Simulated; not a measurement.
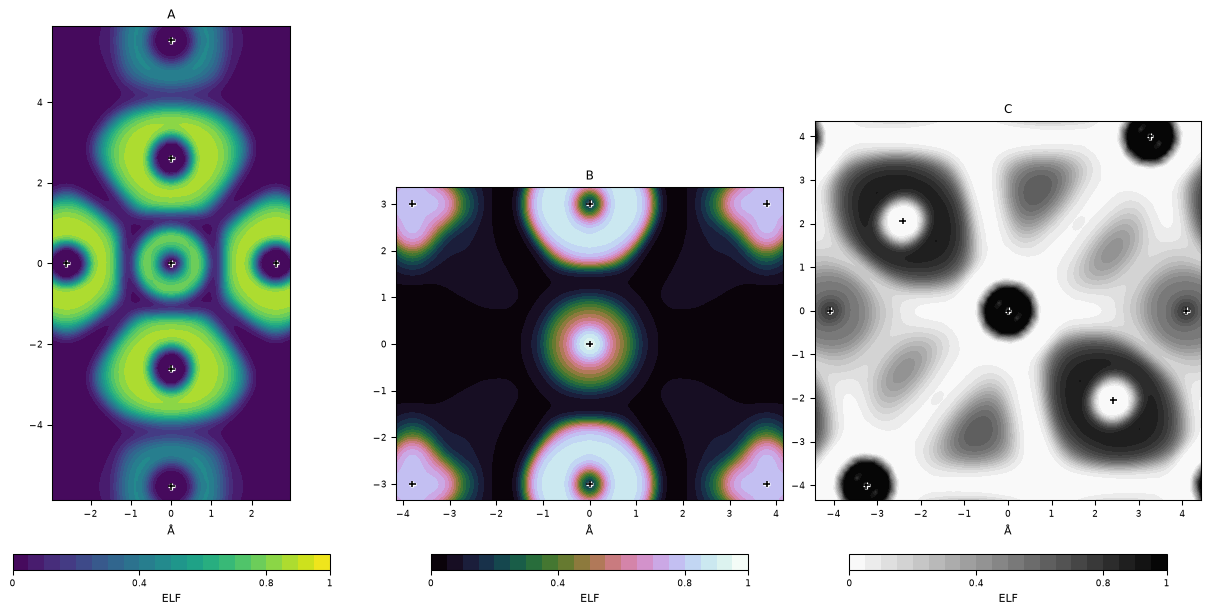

The ELF of 3 systems, each on a plane through atoms (crosses mark nuclei in the plane).

Computed with an electronic-structure code, DFT, r2SCAN+rVV10, plane waves, PAW.

System 1: CdRhCl$_{5}$, the (11̄0) plane of the conventional cell. Space group P4/mmm; a cell that goes back to a database of computed crystals (as listed there, or changed since), not necessarily the ambient phase; started from the MgPPd5-123 prototype, which need not be the ambient phase; computed without spin polarisation.

```yaml
crystal:
  lattice:
    - [4.24938, 0.00000, 0.00000]
    - [0.00000, 4.24938, 0.00000]
    - [0.00000, 0.00000, 7.59360]
  atoms:
    - { symbol: Cd, position: [0.50000, 0.50000, 0.00000] }
    - { symbol: Rh, position: [0.00000, 0.00000, 0.50000] }
    - { symbol: Cl, position: [0.00000, 0.50000, 0.30980] }
    - { symbol: Cl, position: [0.00000, 0.50000, 0.69020] }
    - { symbol: Cl, position: [0.50000, 0.00000, 0.30980] }
    - { symbol: Cl, position: [0.50000, 0.00000, 0.69020] }
    - { symbol: Cl, position: [0.00000, 0.00000, 0.00000] }
```

System 2: ScPbBr$_{5}$, the (010) plane of the conventional cell. Space group Immm; a cell that goes back to a database of computed crystals (as listed there, or changed since), not necessarily the ambient phase; started from the AlCrF5-71 prototype, which need not be the ambient phase.

```
CELL_PARAMETERS angstrom
5.19871 0.00000 0.00000
0.00000 8.78937 0.00000
0.00000 0.00000 11.06482
ATOMIC_POSITIONS crystal
Sc 0.00000 0.00000 0.50000
Sc 0.50000 0.50000 0.00000
Pb 0.00000 0.00000 0.00000
Pb 0.50000 0.50000 0.50000
Br 0.00000 0.30251 0.50000
Br 0.50000 0.80251 0.00000
Br 0.50000 0.19749 0.00000
Br 0.00000 0.69749 0.50000
Br 0.00000 0.00000 0.26400
Br 0.50000 0.50000 0.76400
Br 0.00000 0.00000 0.73600
Br 0.50000 0.50000 0.23600
Br 0.00000 0.50000 0.00000
Br 0.50000 0.00000 0.50000
```

System 3: Li$_{2}$HgBr$_{4}$, the (111) plane of the conventional cell. Space group P4/mmm; a cell that goes back to a database of computed crystals (as listed there, or changed since), not necessarily the ambient phase; started from the K2PdCl4-123 prototype, which need not be the ambient phase.

```yaml
crystal:
  lattice:
    - [7.29424, 0.00000, 0.00000]
    - [0.00000, 7.29424, 0.00000]
    - [0.00000, 0.00000, 3.69308]
  atoms:
    - { symbol: Li, position: [0.50000, 0.00000, 0.50000] }
    - { symbol: Li, position: [0.00000, 0.50000, 0.50000] }
    - { symbol: Hg, position: [0.00000, 0.00000, 0.00000] }
    - { symbol: Br, position: [0.25712, 0.74288, 0.00000] }
    - { symbol: Br, position: [0.25712, 0.25712, 0.00000] }
    - { symbol: Br, position: [0.74288, 0.74288, 0.00000] }
    - { symbol: Br, position: [0.74288, 0.25712, 0.00000] }
```

Question: Match each panel to its system.

Answer: Panel A is system 2, ScPbBr$_{5}$: the plane holds Sc, Pb and Br. Sc–Br (2.61 Å): the ELF is about 0.45 at the midpoint. Panel B is system 1, CdRhCl$_{5}$: the plane holds Cd, Rh and Cl. Cd–Cl (3.00 Å): the ELF peaks at about 0.85 in the valence shell of Cl, 0.8 Å from its nucleus, and drops to about 0.05 between the two atoms: no localised pair shows between them. Panel C is system 3, Li$_{2}$HgBr$_{4}$: the plane holds Li, Hg and Br. Hg–Br (2.65 Å): the ELF is about 0.30 at the midpoint.

Wall times with 7 atoms in the input: r2SCAN+rVV10 single point (2 runs), 14 to 35 s each; r2SCAN+rVV10 relaxation, 48 s. They ran on 4 threads of Arm Neoverse V1 or Arm Neoverse V2. Launch command: `dft run input.yaml --threads 4 --pin off --max-ram 4608MiB --backend cpu --events-out ev --progress --plain --runs-dir out`. Each time covers all that its run computed. The hosts were shared, so the times are rough. The program was a development build.
